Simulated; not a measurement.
# SnSe: the cell at several levels of theory

Cell and atoms of a free-standing GeS-type puckered monolayer of SnSe are relaxed in turn with PBE, r2SCAN, PBEsol, LDA and HSE06. This is a trial cell built on a prototype, not taken from a measured structure, and it needn't be the compound's ground state.

The runs shown are made with an electronic-structure code. PAW datasets, plane waves, zero pressure. Computed, not measured; no magnetism was allowed, and the structure may never have been made.

## 1. The structure to begin with

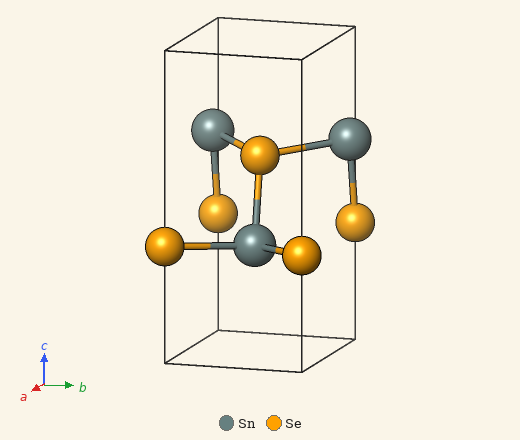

The cell seen slightly off an axis (tin teal, selenium orange). The vacuum above and below the sheet is cut short.

The structure in full:

```xyz
4
Lattice="4.6509 0.0000 0.0000 0.0000 3.8757 0.0000 0.0000 0.0000 19.0000" Properties=species:S:1:pos:R:3 pbc="T T F"
Sn    0.4651    0.0000   10.7919
Se    2.3254    1.9379   10.5852
Sn    2.7905    1.9379    8.2081
Se    0.0000    0.0000    8.4148
```
Periodic in the plane only; c spans the vacuum.

## 2. Relaxation with PBE

Input file input.yaml:

```yaml
crystal:
  lattice:
    - [4.65089877, 0.0, 0.0]
    - [0.0, 3.875748975, 0.0]
    - [0.0, 0.0, 19.0]
  atoms:
    - { symbol: Sn, position: [0.1, 0.0, 0.5679955961] }
    - { symbol: Se, position: [0.5, 0.5, 0.5571163007] }
    - { symbol: Sn, position: [0.6, 0.5, 0.4320044039] }
    - { symbol: Se, position: [0.0, 0.0, 0.4428836993] }
  periodic: [true, true, false]
kpoints:
  mp_grid: { grid: [6, 6, 1] }
hamiltonian:
  xc: pbe
scf:
  occupations: { method: fermi_dirac, width: 0.02 }
relax:
  f_tol: 0.005
  cell: {}
```

On the command line:

```
> dft run input.yaml --threads 4 --pin off --max-ram 7372MiB --backend cpu --events-out ev --progress --plain --runs-dir out
```

Output:

```text
Warning: crystal.periodic: the lattice vector that does not repeat stood 0.000° off the slab's normal, 19.000 Å along it as the deck builds it. The run solves the slab on a vector along the normal, 28.968 Å long, with every atom where it was (on the deck's vector they left 16.42 Å outside them, and the widest stretch free of ions among them is 2.17 Å). A fractional position that the run reports is one of the run's cell, which starts as this one, and not of the deck's: it goes into a deck with that cell's vectors. The slab on that cell runs as it stands in a deck that lists each atom with its symbol and moment, types crystal.periodic and leaves out crystal.checkpoint, crystal.saddle_side, crystal.structure_sha256, crystal.space_group, crystal.setting, crystal.reduce_to_primitive, crystal.supercell, crystal.defects and each atom's wyckoff. Where those keys changed the vectors of the plane, lay the indices of each lattice_plane and lattice_line anew on these rows. Along the normal they count this vector already. An outside_sphere can name other atoms there (type this run's as sites). In the order of the run's atom list the slab is: crystal.lattice: [[4.65089877, 0.0, 0.0], [0.0, 3.875748975, 0.0], [0.0, 0.0, 28.967665303600004]]; position: [0.1, 0.0, 0.372550435556117]; position: [0.5, 0.5000000000000001, 0.3654146650190861]; position: [0.6000000000000001, 0.5000000000000001, 0.28335330404000236]; position: [0.0, 0.0, 0.29048907457703327];
Warning: RAYON_NUM_THREADS=4 ignored (pool sized by the plan → 4); use --threads N
crystal.periodic: the lattice vector that does not repeat stood 0.000° off the slab's normal, 19.000 Å along it as the deck builds it. The run solves the slab on a vector along the normal, 28.968 Å long, with every atom where it was (on the deck's vector they left 16.42 Å outside them, and the widest stretch free of ions among them is 2.17 Å). A fractional position that the run reports is one of the run's cell, which starts as this one, and not of the deck's: it goes into a deck with that cell's vectors. The slab on that cell runs as it stands in a deck that lists each atom with its symbol and moment, types crystal.periodic and leaves out crystal.checkpoint, crystal.saddle_side, crystal.structure_sha256, crystal.space_group, crystal.setting, crystal.reduce_to_primitive, crystal.supercell, crystal.defects and each atom's wyckoff. Where those keys changed the vectors of the plane, lay the indices of each lattice_plane and lattice_line anew on these rows. Along the normal they count this vector already. An outside_sphere can name other atoms there (type this run's as sites). In the order of the run's atom list the slab is: crystal.lattice: [[4.65089877, 0.0, 0.0], [0.0, 3.875748975, 0.0], [0.0, 0.0, 28.967665303600004]]; position: [0.1, 0.0, 0.372550435556117]; position: [0.5, 0.5000000000000001, 0.3654146650190861]; position: [0.6000000000000001, 0.5000000000000001, 0.28335330404000236]; position: [0.0, 0.0, 0.29048907457703327];
Engine: dft, aarch64-unknown-linux-gnu
Pseudopotentials: kind: paw
Pseudopotential: Sn, paw, valence charge 14, recommended cutoff 420 eV (normal), Sn.paw
Pseudopotential: Se, paw, valence charge 16, recommended cutoff 420 eV (normal), Se.paw
Functional definition: PBE
  parameter kappa = 0.804
  parameter beta = 0.06672455060314922
  exchange = pbe_x(kappa = kappa, mu = beta*pi^2/3)
  correlation = pbe_c(beta = beta)
Crystal: 4 atoms, lattice volume = 522.163 Å³
Basis set: ecut = 420 eV, 10195 PW (Γ), exchange–correlation on 64×54×400 points (8 copies of the dense FFT grid, shifted against one another)
Bands: 36, of which v1, the nominal top of the filled ones, is band 30 counted from 1 (29 counted from 0)
Symmetry: 4 space group operations
Space group: Pmn21 (ITA 31), of the structure as read, at distance tolerance 8.1e-5 Å
k-points: 16 of 36 (time reversal used)
Non-local potential: Sn, projectors of the file, l = 0: 2, l = 1: 2, l = 2: 2, l = 3: 2
Non-local potential: Se, projectors of the file, l = 0: 2, l = 1: 2, l = 2: 3, l = 3: 1
PAW form: soft (Blöchl's): semilocal exchange-correlation on the pseudo side does not see the compensation charge
PAW one-centre angular grid: Sn, 590 points (default); XC on 64 Gauss nodes
PAW one-centre angular grid: Se, 590 points (default); XC on 64 Gauss nodes
Initial density: superposition of atomic densities (neutral atoms: chi_scale 0, normalization atom), corrected by the library's trained network
Initial wavefunctions: pseudopotential atomic-orbital guess
Functional: x = pbe(κ = 0.804, μ = 0.2195149727645171), c = pbe(β = 0.06672455060314922)
SCF iter   1: F=—  HF=-22987.145481 eV  |F-HF|=—  |Δ(HF+E_count)|=         —  Δρ=1.01e-3  dr2=1.02e-2  ethr=1.77e-3  ⟨swp⟩=15.1  Hψ=3719  notcnv=0
preconditioner: auto → Resta (q_TF=auto, 1.902 Å⁻¹)  ε∞=1.4  [insulator: Δε(μ)=1.033 eV  Ē_g=16.895 eV  σ=0.020 eV  W_gap=1.00  n_scr=60 (ndim 8)  ℏωp=10.3 eV  f_vac=0.770  D(μ)=0.00/eV (n_scr^D=0)  ε∞_Penn≈1.4  vacuum switching on, ρ_ref=2.1e-2 e/Å³]
SCF iter   2: F=—  HF=-22987.144462 eV  |F-HF|=—  |Δ(HF+E_count)|=   1.02e-3  Δρ=4.04e-4  dr2=1.62e-3  ethr=1.70e-5  ⟨swp⟩=4.6  Hψ=1535  notcnv=0  defer=29
SCF iter   3: F=—  HF=-22987.144555 eV  |F-HF|=—  |Δ(HF+E_count)|=   9.23e-5  Δρ=1.96e-4  dr2=2.21e-4  ethr=2.71e-6  ⟨swp⟩=2.9  Hψ=1042  notcnv=0  defer=29
SCF iter   4: F=—  HF=-22987.144764 eV  |F-HF|=—  |Δ(HF+E_count)|=   2.09e-4  Δρ=8.07e-5  dr2=4.49e-5  ethr=3.69e-7  ⟨swp⟩=3.0  Hψ=1031  notcnv=0  defer=29
SCF iter   5: F=—  HF=-22987.144705 eV  |F-HF|=—  |Δ(HF+E_count)|=   5.94e-5  Δρ=2.22e-5  dr2=2.97e-6  ethr=7.48e-8  ⟨swp⟩=3.6  Hψ=998  notcnv=0  defer=29
SCF iter   6: F=—  HF=-22987.144710 eV  |F-HF|=—  |Δ(HF+E_count)|=   5.74e-6  Δρ=5.68e-6  dr2=2.87e-7  ethr=4.96e-9  ⟨swp⟩=3.0  Hψ=1174  notcnv=0  defer=29
SCF iter   7: F=-22987.144710 eV  HF=-22987.144710 eV  |F-HF|=1.88e-8  |Δ(HF+E_count)|=   3.76e-8  Δρ=1.40e-6  dr2=1.40e-8  ethr=1.67e-10  ⟨swp⟩=7.2  Hψ=2549  notcnv=0
SCF 1 converged in 7 iterations: F = -22987.144710 eV  dr2 = 1.40e-8
relax step   1: F+E_penalty+E_count = -22987.14471034 eV  Δ(F+E_penalty+E_count) = +0.000e0 eV  max|allowed force component| = 2.987e0 eV/Å  Δτ_max = 0.0000 Å  P = +5.031 N/m  Ω = 522.163 Å³  fix = [c, alpha, beta]  reactions: c +0.000 N/m  (7 SCF iters, dr2 threshold 1.00e-7 eV, accepted)
Crystal: 4 atoms, lattice volume = 539.207 Å³
Basis set: ecut = 420 eV, 10583 PW (Γ), exchange–correlation on 64×54×400 points (8 copies of the dense FFT grid, shifted against one another)
Initial density: handed on by an earlier stage of this run
Initial wavefunctions: those handed on with the density
iter 1 solved again at ethr=3.77e-4 eV; its pass at ethr=3.10e-3 eV (dr2=2.26e-1 eV) is discarded
SCF iter   1: F=—  HF=-22988.111059 eV  |F-HF|=—  |Δ(HF+E_count)|=         —  Δρ=4.74e-3  dr2=2.26e-1  ethr=3.77e-4  ⟨swp⟩=2.1  Hψ=3782  notcnv=0
preconditioner: auto → Resta (q_TF=auto, 1.892 Å⁻¹)  ε∞=1.7  [insulator: Δε(μ)=1.051 eV  Ē_g=8.383 eV  σ=0.020 eV  W_gap=1.00  n_scr=60 (ndim 8)  ℏωp=7.2 eV  f_vac=0.757  D(μ)=0.00/eV (n_scr^D=0)  ε∞_Penn≈1.7  vacuum switching on, ρ_ref=5.1e-3 e/Å³]
SCF iter   2: F=—  HF=-22988.056267 eV  |F-HF|=—  |Δ(HF+E_count)|=   5.48e-2  Δρ=2.49e-3  dr2=2.80e-2  ethr=3.76e-4  ⟨swp⟩=4.2  Hψ=1056  notcnv=0
SCF iter   3: F=—  HF=-22988.052954 eV  |F-HF|=—  |Δ(HF+E_count)|=   3.31e-3  Δρ=1.01e-3  dr2=5.82e-3  ethr=4.66e-5  ⟨swp⟩=3.9  Hψ=1381  notcnv=0  defer=4
SCF iter   4: F=—  HF=-22988.053089 eV  |F-HF|=—  |Δ(HF+E_count)|=   1.35e-4  Δρ=2.25e-4  dr2=3.55e-4  ethr=9.69e-6  ⟨swp⟩=3.6  Hψ=1231  notcnv=0  defer=4
SCF iter   5: F=—  HF=-22988.053087 eV  |F-HF|=—  |Δ(HF+E_count)|=   1.91e-6  Δρ=6.21e-5  dr2=2.47e-5  ethr=5.92e-7  ⟨swp⟩=3.4  Hψ=1044  notcnv=0  defer=4
SCF iter   6: F=—  HF=-22988.053097 eV  |F-HF|=—  |Δ(HF+E_count)|=   1.02e-5  Δρ=2.27e-5  dr2=4.05e-6  ethr=4.12e-8  ⟨swp⟩=3.1  Hψ=1199  notcnv=0  defer=4
SCF iter   7: F=-22988.053097 eV  HF=-22988.053097 eV  |F-HF|=1.51e-7  |Δ(HF+E_count)|=   4.25e-7  Δρ=4.52e-6  dr2=9.69e-8  ethr=6.67e-10  ⟨swp⟩=5.3  Hψ=2818  notcnv=0
SCF 2 converged in 7 iterations: F = -22988.053097 eV  dr2 = 9.69e-8
relax step   2: F+E_penalty+E_count = -22988.05309739 eV  Δ(F+E_penalty+E_count) = -9.084e-1 eV  max|allowed force component| = 1.401e-1 eV/Å  Δτ_max = 0.1949 Å  P = +0.782 N/m  Ω = 539.207 Å³  energy of the carried Pulay correction = -7.963e-4 eV  fix = [c, alpha, beta]  reactions: c +0.000 N/m  (7 SCF iters, dr2 threshold 4.00e-7 eV, accepted)
Crystal: 4 atoms, lattice volume = 563.024 Å³
Basis set: ecut = 420 eV, 10967 PW (Γ), exchange–correlation on 64×54×400 points (8 copies of the dense FFT grid, shifted against one another)
iter 1 solved again at ethr=2.67e-5 eV; its pass at ethr=3.10e-3 eV (dr2=1.60e-2 eV) is discarded
SCF iter   1: F=—  HF=-22988.129755 eV  |F-HF|=—  |Δ(HF+E_count)|=         —  Δρ=1.34e-3  dr2=1.70e-2  ethr=2.67e-5  ⟨swp⟩=3.8  Hψ=4060  notcnv=0
preconditioner: auto → Resta (q_TF=auto, 1.879 Å⁻¹)  ε∞=1.7  [insulator: Δε(μ)=1.364 eV  Ē_g=8.232 eV  σ=0.020 eV  W_gap=1.00  n_scr=64 (ndim 8)  ℏωp=7.0 eV  f_vac=0.762  D(μ)=0.00/eV (n_scr^D=0)  ε∞_Penn≈1.7  vacuum switching on, ρ_ref=4.9e-3 e/Å³]
SCF iter   2: F=—  HF=-22988.126165 eV  |F-HF|=—  |Δ(HF+E_count)|=   3.59e-3  Δρ=7.20e-4  dr2=2.65e-3  ethr=2.67e-5  ⟨swp⟩=3.4  Hψ=985  notcnv=0
SCF iter   3: F=—  HF=-22988.126003 eV  |F-HF|=—  |Δ(HF+E_count)|=   1.62e-4  Δρ=3.00e-4  dr2=4.77e-4  ethr=4.42e-6  ⟨swp⟩=2.9  Hψ=1042  notcnv=0
SCF iter   4: F=—  HF=-22988.126037 eV  |F-HF|=—  |Δ(HF+E_count)|=   3.42e-5  Δρ=5.19e-5  dr2=1.52e-5  ethr=7.95e-7  ⟨swp⟩=3.0  Hψ=1000  notcnv=0
SCF iter   5: F=—  HF=-22988.125946 eV  |F-HF|=—  |Δ(HF+E_count)|=   9.13e-5  Δρ=1.55e-5  dr2=1.71e-6  ethr=2.53e-8  ⟨swp⟩=2.8  Hψ=1100  notcnv=0
SCF iter   6: F=-22988.125946 eV  HF=-22988.125947 eV  |F-HF|=1.13e-7  |Δ(HF+E_count)|=   8.29e-7  Δρ=5.67e-6  dr2=3.17e-7  ethr=6.67e-10  ⟨swp⟩=7.1  Hψ=2626  notcnv=0
SCF 3 converged in 6 iterations: F = -22988.125946 eV  dr2 = 3.17e-7
relax step   3: F+E_penalty+E_count = -22988.12594644 eV  Δ(F+E_penalty+E_count) = -7.285e-2 eV  max|allowed force component| = 6.313e-2 eV/Å  Δτ_max = 0.0595 Å  P = +0.019 N/m  Ω = 563.024 Å³  energy of the carried Pulay correction = -1.867e-3 eV  fix = [c, alpha, beta]  reactions: c -0.000 N/m  (6 SCF iters, dr2 threshold 4.00e-7 eV, accepted)
[... 11 lines left out ...]
relax step   4: F+E_penalty+E_count = -22988.13509503 eV  Δ(F+E_penalty+E_count) = -9.149e-3 eV  max|allowed force component| = 4.004e-2 eV/Å  Δτ_max = 0.0562 Å  P = -0.067 N/m  Ω = 566.296 Å³  energy of the carried Pulay correction = -2.011e-3 eV  fix = [c, alpha, beta]  reactions: c +0.000 N/m  (6 SCF iters, dr2 threshold 3.22e-7 eV, accepted)
[... 12 lines left out ...]
relax step   5: F+E_penalty+E_count = -22988.16211257 eV  Δ(F+E_penalty+E_count) = -2.702e-2 eV  max|allowed force component| = 4.121e-2 eV/Å  Δτ_max = 0.0598 Å  P = +0.017 N/m  Ω = 550.445 Å³  energy of the carried Pulay correction = -1.308e-3 eV  fix = [c, alpha, beta]  reactions: c +0.000 N/m  (7 SCF iters, dr2 threshold 2.32e-7 eV, accepted)
[... 11 lines left out ...]
relax step   6: F+E_penalty+E_count = -22988.16237663 eV  Δ(F+E_penalty+E_count) = -2.641e-4 eV  max|allowed force component| = 3.291e-2 eV/Å  Δτ_max = 0.0629 Å  P = -0.313 N/m  Ω = 549.705 Å³  energy of the carried Pulay correction = -1.274e-3 eV  fix = [c, alpha, beta]  reactions: c -0.000 N/m  (6 SCF iters, dr2 threshold 1.06e-7 eV, accepted)
[... 10 lines left out ...]
relax step   7: F+E_penalty+E_count = -22988.16420622 eV  Δ(F+E_penalty+E_count) = -1.830e-3 eV  max|allowed force component| = 8.836e-3 eV/Å  Δτ_max = 0.0077 Å  P = +0.165 N/m  Ω = 542.254 Å³  energy of the carried Pulay correction = -9.360e-4 eV  fix = [c, alpha, beta]  reactions: c +0.000 N/m  (5 SCF iters, dr2 threshold 1.57e-7 eV, accepted)
[... 10 lines left out ...]
relax step   8: F+E_penalty+E_count = -22988.16511532 eV  Δ(F+E_penalty+E_count) = -9.091e-4 eV  max|allowed force component| = 1.476e-3 eV/Å  Δτ_max = 0.0188 Å  P = -0.014 N/m  Ω = 546.925 Å³  energy of the carried Pulay correction = -1.149e-3 eV  fix = [c, alpha, beta]  reactions: c -0.000 N/m  (5 SCF iters, dr2 threshold 7.75e-8 eV, accepted)
Basis set: ecut = 420 eV, 10737 PW (Γ), exchange–correlation on 60×60×400 points (8 copies of the dense FFT grid, shifted against one another)
Initial wavefunctions: pseudopotential atomic-orbital guess (no wavefunctions were taken with the density)
iter 1 solved again at ethr=5.97e-7 eV; its pass at ethr=3.10e-3 eV (dr2=3.58e-4 eV) is discarded
SCF iter   1: F=—  HF=-22988.152674 eV  |F-HF|=—  |Δ(HF+E_count)|=         —  Δρ=3.32e-4  dr2=1.54e-5  ethr=5.97e-7  ⟨swp⟩=5.4  Hψ=5171  notcnv=0
preconditioner: auto → Resta (q_TF=auto, 1.888 Å⁻¹)  ε∞=1.7  [insulator: Δε(μ)=1.537 eV  Ē_g=8.285 eV  σ=0.020 eV  W_gap=1.00  n_scr=60 (ndim 8)  ℏωp=7.1 eV  f_vac=0.761  D(μ)=0.00/eV (n_scr^D=0)  ε∞_Penn≈1.7  vacuum switching on, ρ_ref=5.0e-3 e/Å³]
SCF iter   2: F=—  HF=-22988.162039 eV  |F-HF|=—  |Δ(HF+E_count)|=   9.37e-3  Δρ=1.67e-4  dr2=3.87e-6  ethr=2.56e-8  ⟨swp⟩=3.1  Hψ=1102  notcnv=0  defer=1
SCF iter   3: F=—  HF=-22988.166167 eV  |F-HF|=—  |Δ(HF+E_count)|=   4.13e-3  Δρ=2.47e-5  dr2=7.55e-7  ethr=6.45e-9  ⟨swp⟩=3.2  Hψ=887  notcnv=0  defer=1
SCF iter   4: F=—  HF=-22988.166320 eV  |F-HF|=—  |Δ(HF+E_count)|=   1.52e-4  Δρ=4.21e-6  dr2=9.73e-9  ethr=1.26e-9  ⟨swp⟩=3.8  Hψ=1038  notcnv=0  defer=1
SCF iter   5: F=—  HF=-22988.166330 eV  |F-HF|=—  |Δ(HF+E_count)|=   1.04e-5  Δρ=4.99e-7  dr2=9.74e-10  ethr=1.62e-11  ⟨swp⟩=3.5  Hψ=1265  notcnv=0  defer=1
SCF iter   6: F=—  HF=-22988.166330 eV  |F-HF|=—  |Δ(HF+E_count)|=   1.79e-7  Δρ=9.77e-8  dr2=7.69e-11  ethr=1.62e-12  ⟨swp⟩=3.1  Hψ=960  notcnv=0  defer=1
SCF iter   7: F=-22988.166330 eV  HF=-22988.166330 eV  |F-HF|=1.04e-9  |Δ(HF+E_count)|=   2.17e-9  Δρ=3.06e-8  dr2=9.06e-12  ethr=1.00e-12  ⟨swp⟩=9.1  Hψ=3169  notcnv=0
SCF 9 converged in 7 iterations: F = -22988.166330 eV  dr2 = 9.06e-12
relax step   9: F+E_penalty+E_count = -22988.16633026 eV  Δ(F+E_penalty+E_count) = -1.215e-3 eV  max|allowed force component| = 1.352e-3 eV/Å  Δτ_max = 0.0000 Å  P = -0.016 N/m  Ω = 546.925 Å³  fix = [c, alpha, beta]  reactions: c -0.000 N/m  stress off target by 3.02e-2 N/m on what of the cell is left free  SCF on the basis re-selected at this cell (its energy is not comparable with the rows above)  (7 SCF iters)
basis re-selected at this cell: Δ(F+E_penalty+E_count) = -1.215e-3 eV, ΔP = -0.002 N/m vs the last step (what re-selecting the basis moved, of the pressure what is left beyond the Pulay correction that the steps carried, after the strain that the cell walked since its last selection, with what the two solves' SCF thresholds leave and, on support functions, any second-order correction that the steps lacked; it is no measure of the basis error at this ecutwfc). The dense FFT grid was sized anew with the basis: this SCF ran on 30×30×200 points, the steps before it on 32×27×200, so part of this shift can come from that change (see relax.cell in the input reference). This SCF's stress stands 3.02e-2 N/m from its target on what of the cell is left free (relax.cell.stress_2d_tol is 5.00e-2 N/m) and its largest allowed force component is 1.35e-3 eV/Å (relax.f_tol is 5.00e-3 eV/Å): within both
SCF converged after 7 iterations
Free energy (F): -22988.166330 eV
Harris-Foulkes:  -22988.166330 eV  (|F-HF|=1.04e-9)
Internal energy: -22988.166330 eV  (E = F + TS)
E sigma→0 (E₀):  -22988.166330 eV
Fermi energy:    -3.864231 eV
--- Per-component energies (eV) ---
  E_band       = -1735.729781
  E_kinetic    = 605.746078
  E_local      = -103264.398187  (includes V_loc(G=0)·N_el)
  E_nonlocal   = -1257.149951
  E_hartree    = 51415.158953
  E_xc         = -973.932024
  E_vxc        = -387.959676  (∫ρ·V_xc dr)
  E_paw        = -12088.816679  (= ΣΔE_a)
  E_vpaw       = -262.284860  (= ΣTr[D̂ρ^β])
  E_aug_tail   = -0.001199  (compensation charges beyond the density's cutoff)
  E_ewald      = 42575.226678
  E_smearing   = -0.000000  (= −TS)
  E_closure    = -0.000000  (closes the sum)
  Σ components = -22988.166330   (vs F -22988.166330, Δ=0.00e0)
--- Forces (eV/Å), atoms counted from 1 ---
  atom   1  Sn    -0.00092567     0.00000000     0.00098476
  atom   2  Se     0.00092572    -0.00000000    -0.00135166
  atom   3  Sn    -0.00092567     0.00000000    -0.00098476
  atom   4  Se     0.00092572    -0.00000000     0.00135166
  max |Σ_I F_I| component: 8.91e-8 eV/Å
--- 2D stress c σ (N/m, compression-positive) ---
       -0.001683       0.000000      -0.000000
        0.000000      -0.030231      -0.000000
       -0.000000      -0.000000      -0.000000
  P = ½ c Tr σ = -0.0160 N/m
--- Relaxed structure (8 steps of the walk, 8 accepted, 1 SCFs on fresh bases) ---
  F+E_penalty+E_count = -22988.16633026 eV   max|allowed force component| = 1.352e-3 eV/Å   (the final SCF, on the basis selected at the relaxed cell)
  cell:  # Å, volume = 546.9250 Å³
    - [4.396582106518182, -1.3768107909518354e-17, -5.469421325582601e-128]
    - [-1.147342325793196e-17, 4.294366346737861, -5.846287611105514e-128]
    - [-3.4065752491931584e-127, -4.369563247761363e-127, 28.967665303600004]
  atoms:
    - { symbol: Sn, position: [0.07668536464075694, 1.553066699194289e-18, 0.3753259660818475] }
    - { symbol: Se, position: [0.5233146353592432, 0.5000000000000001, 0.37427173654590384] }
    - { symbol: Sn, position: [0.576685364640757, 0.5000000000000001, 0.280577773514272] }
    - { symbol: Se, position: [0.02331463535924305, -1.5530666991942804e-18, 0.2816320030502156] }
```

It took 51 s on 4 threads of Arm Neoverse V1, shared host; peak memory 0.9 GiB.

Ionic steps:

```csv
step,energy change (meV/atom),largest force (eV/Å),area (Å²/atom)
1,0.0,2.9867,4.506
2,-227.1,0.1401,4.654
3,-245.3,0.0631,4.859
4,-247.6,0.0400,4.887
5,-254.4,0.0412,4.751
6,-254.4,0.0329,4.744
7,-254.9,0.0088,4.680
8,-255.1,0.0015,4.720
9,-255.4,0.0014,4.720
```

The table lists every geometry solved, with passes on a fresh basis, whose energies don't compare exactly with the rows above.

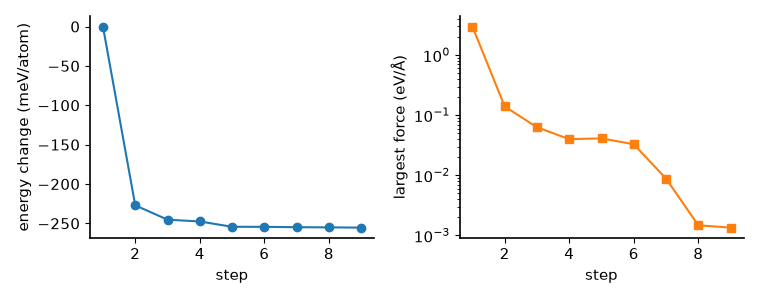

Energy and largest force along the relaxation.

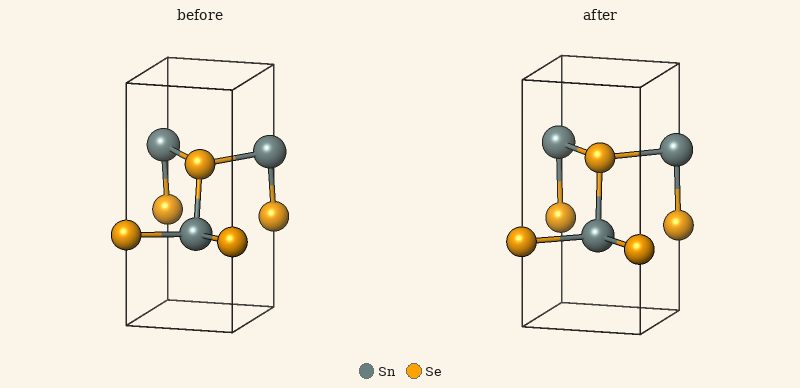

Before and after, at one scale.

|  | before | after | change |
| --- | --- | --- | --- |
| a (Å) | 4.651 | 4.397 | -5.47 % |
| b (Å) | 3.876 | 4.294 | +10.80 % |
| area (Å²/atom) | 4.506 | 4.720 | +4.74 % |
| shortest distance (Å) | 2.422 | 2.724 | +12.47 % |
| thickness (Å) | 2.584 | 2.745 | +0.161 Å |

(Continued in part 2 of 4.)
